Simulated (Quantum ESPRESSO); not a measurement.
## CaRhO3: parallel and opposed starts

Wanted: the moments of CaRhO3 and the energy of each order that was tried.

Calculated with Quantum ESPRESSO 7.5; PBEsol; plane waves with GBRV 1.5 PBEsol potentials, no spin-orbit coupling.

## 1. The starting structure

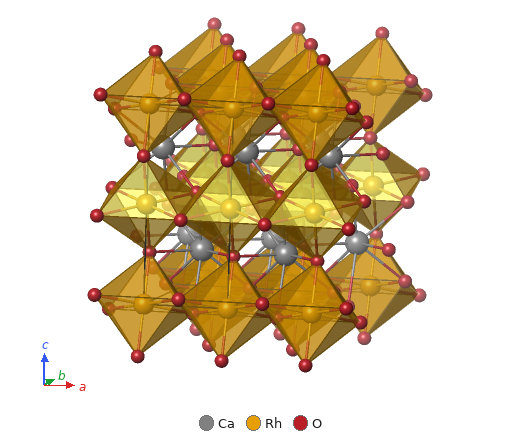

Start, viewed from a free direction; calcium grey, rhodium orange, oxygen red. 2×1×1 cells are drawn. This picture shows the conventional cell, with its axes. Some periodic images of atoms are drawn too.

The cell comes from Materials Project 2023-11-01, a database of computed structures, and need not be the stable phase.

## 2. Run 1, typed as ferro ++

The signs are those of the starting moments on the seeded atoms, the atoms that are given a moment.

pw.in reads:

```
&CONTROL
  calculation = 'scf'
  prefix = 'pwscf'
  outdir = './tmp'
  pseudo_dir = './pseudo'
  disk_io = 'nowf'
/
&SYSTEM
  ibrav = 0
  nat = 10
  ntyp = 3
  ecutwfc = 40
  ecutrho = 280
  nbnd = 58
  occupations = 'smearing'
  smearing = 'fd'
  degauss = 0.00367493
  nspin = 2
  starting_magnetization(1) = 0
  starting_magnetization(2) = 0.0667
  starting_magnetization(3) = 0
/
&ELECTRONS
  conv_thr = 2d-08
  electron_maxstep = 150
  mixing_beta = 0.3
/
ATOMIC_SPECIES
Ca     40.0780 ca_pbesol_v1.uspp.F.UPF
Rh    102.9055 rh_pbesol_v1.4.uspp.F.UPF
O      15.9990 o_pbesol_v1.2.uspp.F.UPF
CELL_PARAMETERS angstrom
   1.5565709103   -4.9009609359    0.0000000000
   1.5565709103    4.9009609359    0.0000000000
   0.0000000000    0.0000000000    7.2975860801
ATOMIC_POSITIONS crystal
Ca      0.7498370300    0.2501629700    0.2500000000
Ca      0.2501629700    0.7498370300    0.7500000000
Rh      0.0000000000    0.0000000000    0.5000000000
Rh      0.0000000000    0.0000000000    0.0000000000
O       0.0755089500    0.9244910500    0.2500000000
O       0.9244910500    0.0755089500    0.7500000000
O       0.3734113300    0.6265886700    0.4478044100
O       0.6265886700    0.3734113300    0.5521955900
O       0.3734113300    0.6265886700    0.0521955900
O       0.6265886700    0.3734113300    0.9478044100
K_POINTS automatic
6 6 6 0 0 0
```

Launch:

```
> OMP_NUM_THREADS=1 mpirun -n 4 pw.x -nk 4 -in pw.in > pw.out
```

The log of the run:

```text
Program PWSCF v.7.5 starts

     Message from routine setup:
     using ibrav=0 with symmetry is DISCOURAGED, use correct ibrav instead

     K-points division:     npool     =       4
     Subspace diagonalization in iterative solution of the eigenvalue problem:

     G-vector sticks info
     --------------------
     sticks:   dense  smooth     PW     G-vecs:    dense   smooth      PW
     Sum        1211     691    235                59387    25645    5151

     Using Slab Decomposition

     bravais-lattice index     =            0
     lattice parameter (alat)  =       9.7174  a.u.
     unit-cell volume          =     751.3737 (a.u.)^3
     number of atoms/cell      =           10
     number of atomic types    =            3
     number of electrons       =        86.00
     number of Kohn-Sham states=           58
     kinetic-energy cutoff     =      40.0000  Ry
     charge density cutoff     =     280.0000  Ry
     scf convergence threshold =      2.0E-08
     mixing beta               =       0.3000
     number of iterations used =            8  plain     mixing
     Exchange-correlation= SLA  PW   PSX  PSC
                           (   1   4  10   8   0   0   0)

     celldm(1)=   9.717370  celldm(2)=   0.000000  celldm(3)=   0.000000
     celldm(4)=   0.000000  celldm(5)=   0.000000  celldm(6)=   0.000000

     crystal axes: (cart. coord. in units of alat)
               a(1) = (   0.302705  -0.953084   0.000000 )
               a(2) = (   0.302705   0.953084   0.000000 )
               a(3) = (   0.000000   0.000000   1.419153 )

     reciprocal axes: (cart. coord. in units 2 pi/alat)
               b(1) = (  1.651775 -0.524612  0.000000 )
               b(2) = (  1.651775  0.524612 -0.000000 )
               b(3) = ( -0.000000  0.000000  0.704645 )

     PseudoPot. # 1 for Ca read from file:
     ca_pbesol_v1.uspp.F.UPF
     Pseudo is Ultrasoft + core correction, Zval = 10.0
     Generated by new atomic code, or converted to UPF format
     Using radial grid of  845 points,  6 beta functions with:
                l(1) =   0
                l(2) =   0
                l(3) =   1
                l(4) =   1
                l(5) =   2
                l(6) =   2
     Q(r) pseudized with  8 coefficients,  rinner =    1.500   1.500   1.500
                                                       1.500   1.500

     PseudoPot. # 2 for Rh read from file:
     rh_pbesol_v1.4.uspp.F.UPF
     Pseudo is Ultrasoft + core correction, Zval = 15.0
     Generated by new atomic code, or converted to UPF format
     Using radial grid of  969 points,  7 beta functions with:
                l(1) =   0
                l(2) =   0
                l(3) =   1
                l(4) =   1
                l(5) =   2
                l(6) =   2
                l(7) =   2
     Q(r) pseudized with  8 coefficients,  rinner =    1.200   1.200   1.200
                                                       1.200   1.200

     PseudoPot. # 3 for O  read from file:
     o_pbesol_v1.2.uspp.F.UPF
     Pseudo is Ultrasoft + core correction, Zval =  6.0
     Generated by new atomic code, or converted to UPF format
     Using radial grid of  737 points,  5 beta functions with:
                l(1) =   0
                l(2) =   0
                l(3) =   1
                l(4) =   1
                l(5) =   2
     Q(r) pseudized with  8 coefficients,  rinner =    0.900   0.900   0.900
                                                       0.900   0.900

     atomic species   valence    mass     pseudopotential
     Ca               10.00    40.07800     Ca( 1.00)
     Rh               15.00   102.90550     Rh( 1.00)
     O                 6.00    15.99900     O ( 1.00)

     Starting magnetic structure
     atomic species   magnetization
     Ca              0.000
     Rh              0.067
     O               0.000

      8 Sym. Ops., with inversion, found ( 4 have fractional translation)

   Cartesian axes

     site n.     atom                  positions (alat units)
         1        Ca     tau(   1) = (   0.3027046  -0.4762316   0.3547884  )
         2        Ca     tau(   2) = (   0.3027046   0.4762316   1.0643651  )
         3        Rh     tau(   3) = (   0.0000000   0.0000000   0.7095767  )
         4        Rh     tau(   4) = (   0.0000000   0.0000000   0.0000000  )
         5        O      tau(   5) = (   0.3027046   0.8091516   0.3547884  )
         6        O      tau(   6) = (   0.3027046  -0.8091516   1.0643651  )
         7        O      tau(   7) = (   0.3027046   0.2412994   0.6355032  )
         8        O      tau(   8) = (   0.3027046  -0.2412994   0.7836503  )
         9        O      tau(   9) = (   0.3027046   0.2412994   0.0740736  )
        10        O      tau(  10) = (   0.3027046  -0.2412994   1.3450799  )

     number of k points=    52  Fermi-Dirac smearing, width (Ry)=  0.0037
                       cart. coord. in units 2pi/alat
        k(    1) = (   0.0000000   0.0000000   0.0000000), wk =   0.0046296
        k(    2) = (   0.0000000   0.0000000   0.1174409), wk =   0.0092593
        k(    3) = (   0.0000000   0.0000000   0.2348818), wk =   0.0092593
        k(    4) = (   0.0000000   0.0000000  -0.3523227), wk =   0.0046296
        k(    5) = (   0.2752959   0.0874354   0.0000000), wk =   0.0185185
        [... 47 further k-points ...]

     Dense  grid:    59387 G-vectors     FFT dimensions: (  54,  54,  80)

     Smooth grid:    25645 G-vectors     FFT dimensions: (  40,  40,  60)

     Check: negative core charge=   -0.000002
     Generating pointlists ...
     new r_m :   0.1854 (alat units)  1.8018 (a.u.) for type    1
     new r_m :   0.1579 (alat units)  1.5347 (a.u.) for type    2
     new r_m :   0.1579 (alat units)  1.5347 (a.u.) for type    3

     Initial potential from superposition of free atoms

     starting charge      84.9895, renormalised to      86.0000

     negative rho (up, down):  5.855E-02 5.116E-02
     Starting wfcs are   68 randomized atomic wfcs

     Self-consistent Calculation

     iteration #  1     ecut=    40.00 Ry     beta= 0.30
     Davidson diagonalization with overlap
     ethr =  1.00E-02,  avg # of iterations =  2.0

     negative rho (up, down):  5.930E-02 5.585E-02

     total energy              =    -684.65210677 Ry
     estimated scf accuracy    <       4.45495032 Ry

     total magnetization       =     1.69 Bohr mag/cell
     absolute magnetization    =     1.74 Bohr mag/cell

     iteration #  2     ecut=    40.00 Ry     beta= 0.30
     Davidson diagonalization with overlap
     ethr =  5.18E-03,  avg # of iterations =  2.0

     negative rho (up, down):  5.879E-02 5.645E-02

     total energy              =    -685.56925609 Ry
     estimated scf accuracy    <       1.33786225 Ry

     total magnetization       =     1.11 Bohr mag/cell
     absolute magnetization    =     1.16 Bohr mag/cell

     iteration #  3     ecut=    40.00 Ry     beta= 0.30
     Davidson diagonalization with overlap
     ethr =  1.56E-03,  avg # of iterations =  2.0

     negative rho (up, down):  5.882E-02 5.770E-02

     total energy              =    -685.79057264 Ry
     estimated scf accuracy    <       0.11253173 Ry

     total magnetization       =     1.18 Bohr mag/cell
     absolute magnetization    =     1.24 Bohr mag/cell

     [... further iterations left out ...]

     iteration # 12     ecut=    40.00 Ry     beta= 0.30
     Davidson diagonalization with overlap
     ethr =  3.72E-09,  avg # of iterations =  1.6

     negative rho (up, down):  5.804E-02 6.260E-02

     total energy              =    -685.79829835 Ry
     estimated scf accuracy    <       0.00000038 Ry

     total magnetization       =     1.85 Bohr mag/cell
     absolute magnetization    =     1.89 Bohr mag/cell

     iteration # 13     ecut=    40.00 Ry     beta= 0.30
     Davidson diagonalization with overlap
     ethr =  4.41E-10,  avg # of iterations =  2.8

     negative rho (up, down):  5.805E-02 6.259E-02

     total energy              =    -685.79829896 Ry
     estimated scf accuracy    <       0.00000008 Ry

     total magnetization       =     1.85 Bohr mag/cell
     absolute magnetization    =     1.90 Bohr mag/cell

     iteration # 14     ecut=    40.00 Ry     beta= 0.30
     Davidson diagonalization with overlap
     ethr =  8.79E-11,  avg # of iterations =  2.5

     negative rho (up, down):  5.804E-02 6.260E-02

     total energy              =    -685.79829914 Ry
     estimated scf accuracy    <       0.00000004 Ry

     total magnetization       =     1.85 Bohr mag/cell
     absolute magnetization    =     1.89 Bohr mag/cell

     iteration # 15     ecut=    40.00 Ry     beta= 0.30
     Davidson diagonalization with overlap
     ethr =  4.56E-11,  avg # of iterations =  2.5

     negative rho (up, down):  5.804E-02 6.260E-02

     Magnetic moment per site  (integrated on atomic sphere of radius R)
     atom   1 (R=0.185)  charge=  7.5685  magn=  0.0043
     atom   2 (R=0.185)  charge=  7.5685  magn=  0.0043
     atom   3 (R=0.158)  charge= 10.4889  magn=  0.4328
     atom   4 (R=0.158)  charge= 10.4889  magn=  0.4328
     atom   5 (R=0.158)  charge=  5.4022  magn=  0.1450
     atom   6 (R=0.158)  charge=  5.4022  magn=  0.1450
     atom   7 (R=0.158)  charge=  5.3566  magn=  0.0986
     atom   8 (R=0.158)  charge=  5.3566  magn=  0.0986
     atom   9 (R=0.158)  charge=  5.3566  magn=  0.0986
     atom  10 (R=0.158)  charge=  5.3566  magn=  0.0986

     End of self-consistent calculation

     Number of k-points >= 100: set verbosity='high' to print the bands.

     the Fermi energy is    11.3407 ev

!    total energy              =    -685.79829923 Ry
     estimated scf accuracy    <          2.4E-09 Ry
     smearing contrib. (-TS)   =      -0.00295462 Ry
     internal energy E=F+TS    =    -685.79534461 Ry

     The total energy is F=E-TS. E is the sum of the following terms:
     one-electron contribution =    -182.52980353 Ry
     hartree contribution      =     145.45264031 Ry
     xc contribution           =    -126.26471993 Ry
     ewald contribution        =    -522.45346145 Ry

     total magnetization       =     1.85 Bohr mag/cell
     absolute magnetization    =     1.89 Bohr mag/cell

     convergence has been achieved in  15 iterations

=------------------------------------------------------------------------------=
   JOB DONE.
=------------------------------------------------------------------------------=
```

The job ended after 2.2 min (4 MPI ranks of Intel Xeon Platinum 8488C (Sapphire Rapids), shared host; peak memory 1.1 GiB).

Spin moment in the atom's sphere by atom:

| atom | spin moment in the atom's sphere (μB) |
| --- | --- |
| Ca1 | 0.004 |
| Ca2 | 0.004 |
| Rh3 | 0.433 |
| Rh4 | 0.433 |
| O5 | 0.145 |
| O6 | 0.145 |
| O7 | 0.099 |
| O8 | 0.099 |
| O9 | 0.099 |
| O10 | 0.099 |

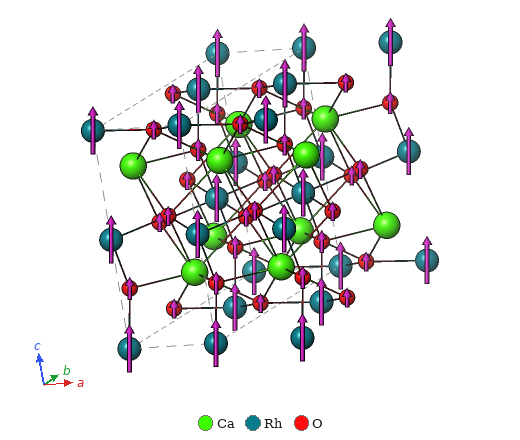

Spin moment in the atom's sphere as arrows, the longest 0.433 μB. Up and down stand for the sign. Arrows give size and sign along the axis of quantisation, drawn up and down the page. Each arrow also spans its atom, so small moments look longer than they are. 2×1×1 conventional cells are drawn. Some periodic images of atoms are drawn too.

Numbers from this step:

```
smearing term TS       : 0.04020 eV
magnetization          : 1.851 μB
absolute magnetization : 1.894 μB
final state            : ferromagnetic
```

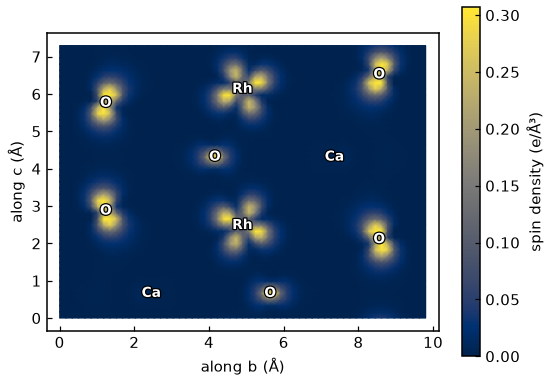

Spin density in the bc plane of the conventional cell at fractional x = 0.500, with atoms of Ca and Rh and O within 0.2 Å of it. The map starts off the cell's origin, so that atoms lie inside it.

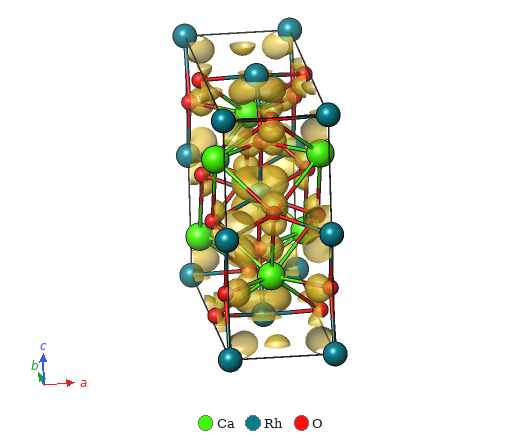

Surface of spin density = 0.061 e/Å³, which holds about 70 % of the integral of its size.

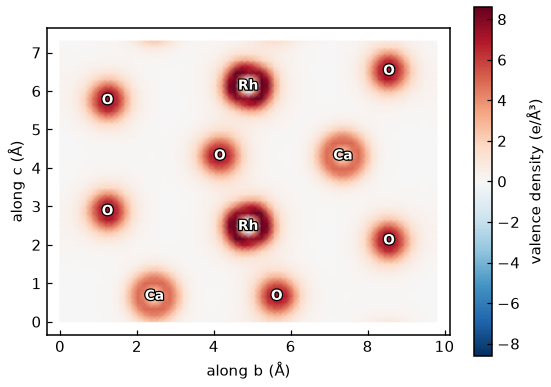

Valence density in the bc plane of the conventional cell at fractional x = 0.500, with atoms of Ca and Rh and O within 0.2 Å of it. It is the smooth field of the valence electrons, not physical close to the nuclei. The map starts off the cell's origin, so that atoms lie inside it.

(Continued in part 2 of 2.)

[Logs and program files are shortened in this print: banners, set-up blocks, solver, clock and traceback lines can be left out without a mark of their own.]

[Logs are printed without paths, hosts, clocks, repeated set-up lines and the standing remarks that a program may print on its own settings, such as how far it seeks lower states.]

[Hosts, paths, dates, database ids (printed as entryN), source tags and the programs' standing remarks are cut or masked in the printed files.]

[Where a cell is said to come from a database of computed structures, the database is the Materials Project.]
